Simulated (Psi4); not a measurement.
## Run report: CH₂NSn, single-point calculation

The run: single-point calculation of CH₂NSn, multiplicity 2. Method and program: HF/def2-SVPD, UHF (Psi4 1.11).

The run did not end well. The geometry comes from this level: PBE0-D4/def2-TZVP.

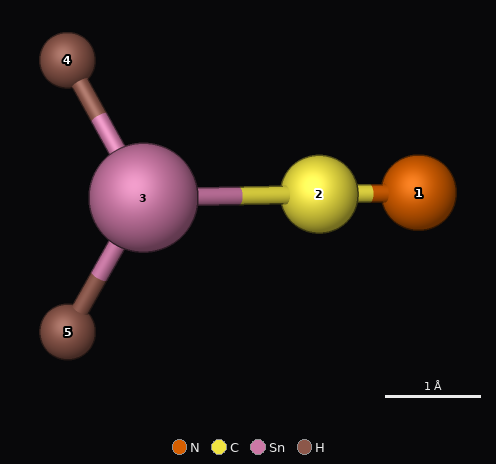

**Figure 1.** The input geometry (ball-and-stick view, seen at a tilt; atoms are numbered from 1 in the order of the input). Sticks mark near contacts. Bond lengths as drawn: C–N 1.15 Å, C–Sn 2.12 Å and H–Sn 1.71 Å.

## Outcome

```csv
quantity,value
outcome,not converged
hardware,"1 thread of Intel Xeon @ 2.50GHz (Skylake/Cascade Lake), 16 GiB of memory available, shared host"
wall time,7.5 s
peak memory,0.21 GiB
```

The run did not converge: “psi4.driver.p4util.exceptions.SCFConvergenceError: Could not converge SCF iterations in 100 iterations.” Its last values are not results.

## Input (run.py)
```python
import psi4

psi4.set_memory(1600000000)
psi4.set_num_threads(1)
psi4.core.set_output_file('output.dat', False)

geom = psi4.geometry("""
0 2
N      0.833800    -1.535700     1.665600
C      0.506000    -0.851500     0.796000
Sn     0.009600     0.331100    -0.886300
H     -1.648500     0.038200    -1.184000
H      0.349000     1.944400    -0.432600
symmetry c1
""")

options = {'basis': 'def2-SVPD', 'reference': 'uhf', 'scf_type': 'df', 'damping_percentage': 30}
psi4.set_options(options)

e, wfn = psi4.energy('scf', return_wfn=True)
print(f'total energy {e:.8f} hartree = {e * 27.211386:.5f} eV')
```

Run as:
```bash
python run.py
```

## The program's output
```
=> Loading Basis Set <=

    Name: DEF2-SVPD
    Role: ORBITAL
    Keyword: BASIS

    !!!  WARNING: ECP capability is in beta. Please check occupations closely.  !!!

         ---------------------------------------------------------
                                   SCF
                              UHF Reference
                        1 Threads,   1525 MiB Core
         ---------------------------------------------------------

  ==> Geometry <==

    Molecular point group: c1
    Full point group: C1

    Geometry (in Angstrom), charge = 0, multiplicity = 2:

       Center              X                  Y                   Z               Mass
    ------------   -----------------  -----------------  -----------------  -----------------
         N            0.714890822491    -1.603136112050     2.172783488986    14.003074004430
         C            0.387090822491    -0.918936112050     1.303183488986    12.000000000000
         SN          -0.109309177509     0.263663887950    -0.379116511014   119.902201630000
         H           -1.767409177509    -0.029236112050    -0.676816511014     1.007825032230
         H            0.230090822491     1.876963887950     0.074583488986     1.007825032230

  Running in c1 symmetry.

  Rotational constants: A =      3.10841  B =      0.09820  C =      0.09661 [cm^-1]
  Rotational constants: A =  93187.79463  B =   2944.07152  C =   2896.33817 [MHz]
  Nuclear repulsion =   94.907877767547262

  Charge       = 0
  Multiplicity = 2
  Electrons    = 37
  Nalpha       = 19
  Nbeta        = 18

  ==> Algorithm <==

  SCF Algorithm Type is DF.
  DIIS enabled.
  MOM disabled.
  Fractional occupation disabled.
  Guess Type is SAD.
  Energy threshold   = 1.00e-06
  Density threshold  = 1.00e-06
  Integral threshold = 1.00e-12

  ==> Primary Basis <==

  Basis Set: DEF2-SVPD
    Blend: DEF2-SVPD
    Number of shells: 36
    Number of basis functions: 88
    Number of Cartesian functions: 95
    Spherical Harmonics?: true
    Max angular momentum: 2

  Core potential: DEF2-SVPD
    Number of shells: 4
    Number of ECP primitives: 18
    Number of ECP core electrons: 28
    Max angular momentum: 3

   => Loading Basis Set <=

    Name: (DEF2-SVPD AUX)
    Role: JKFIT
    Keyword: DF_BASIS_SCF

  ==> Integral Setup <==

  DFHelper Memory: AOs need 0.027 GiB; user supplied 1.118 GiB.
  SCF_SUBTYPE=INCORE selected. In-core MEM_DF algorithm will be used.
  Using in-core AOs.

  ==> MemDFJK: Density-Fitted J/K Matrices <==

    J tasked:                   Yes
    K tasked:                   Yes
    wK tasked:                   No
    Memory [MiB]:              1144
    Algorithm:                 Core
    Schwarz Cutoff:           1E-12
    Mask sparsity (%):       0.2841
    Fitting Condition:        1E-10

   => Auxiliary Basis Set <=

  Basis Set: (DEF2-SVPD AUX)
    Blend: DEF2-UNIVERSAL-JKFIT
    Number of shells: 108
    Number of basis functions: 406
    Number of Cartesian functions: 531
    Spherical Harmonics?: true
    Max angular momentum: 5

  Minimum eigenvalue in the overlap matrix is 3.6604157712E-04.
  Reciprocal condition number of the overlap matrix is 5.9405633454E-05.
    Using symmetric orthogonalization.

  ==> Pre-Iterations <==

  SCF Guess: Superposition of Atomic Densities via on-the-fly atomic UHF (no occupation information).

   -------------------------
    Irrep   Nso     Nmo
   -------------------------
     A         88      88
   -------------------------
    Total      88      88
   -------------------------

  ==> Iterations <==

                           Total Energy        Delta E     RMS |[F,P]|

   @DF-UHF iter SAD:  -304.65804841285149   -3.04658e+02   0.00000e+00
   @DF-UHF iter   1:  -306.64690711952943   -1.98886e+00   3.46277e-03 ADIIS/DIIS
   @DF-UHF iter   2:  -306.70280748083212   -5.59004e-02   1.18619e-03 ADIIS/DIIS/DAMP=30%
   @DF-UHF iter   3:  -306.59081914152472    1.11988e-01   4.22998e-04 ADIIS/DIIS/DAMP=30%
   @DF-UHF iter   4:  -306.69263762665514   -1.01818e-01   2.37167e-04 ADIIS/DIIS/DAMP=30%
   @DF-UHF iter   5:  -306.69396684265365   -1.32922e-03   8.57112e-05 DIIS/DAMP=30%
   @DF-UHF iter   6:  -306.70266087521856   -8.69403e-03   4.83829e-05 DIIS/DAMP=30%
   @DF-UHF iter   7:  -306.70829725032644   -5.63638e-03   3.68289e-05 DIIS/DAMP=30%
   @DF-UHF iter   8:  -306.70778102274164    5.16228e-04   3.24049e-05 DIIS/DAMP=30%
   @DF-UHF iter   9:  -306.70797429282635   -1.93270e-04   3.28111e-05 DIIS/DAMP=30%
[... 81 lines of further cycles ...]
   @DF-UHF iter  91:  -306.70900887814014    3.63674e-05   2.27661e-05 DIIS/DAMP=30%
   @DF-UHF iter  92:  -306.70852753047370    4.81348e-04   1.08473e-04 ADIIS/DIIS/DAMP=30%
   @DF-UHF iter  93:  -306.70905020136411   -5.22671e-04   9.89630e-06 DIIS/DAMP=30%
   @DF-UHF iter  94:  -306.70894107904587    1.09122e-04   3.07499e-05 DIIS/DAMP=30%
   @DF-UHF iter  95:  -306.70908300668890   -1.41928e-04   2.25547e-05 DIIS/DAMP=30%
   @DF-UHF iter  96:  -306.70921329351171   -1.30287e-04   3.81031e-05 DIIS/DAMP=30%
   @DF-UHF iter  97:  -306.70908295716026    1.30336e-04   4.51548e-06 DIIS/DAMP=30%
   @DF-UHF iter  98:  -306.70906178824737    2.11689e-05   1.40861e-05 DIIS/DAMP=30%
   @DF-UHF iter  99:  -306.70904698159620    1.48067e-05   8.97176e-06 DIIS/DAMP=30%
   @DF-UHF iter 100:  -306.70895778881277    8.91928e-05   3.32297e-05 DIIS/DAMP=30%

PsiException: Could not converge SCF iterations in 100 iterations.

  Failed to converge.
```

## Standard output
```
Traceback (most recent call last):
  [frames left out]
psi4.driver.p4util.exceptions.SCFConvergenceError: Could not converge SCF iterations in 100 iterations.
```
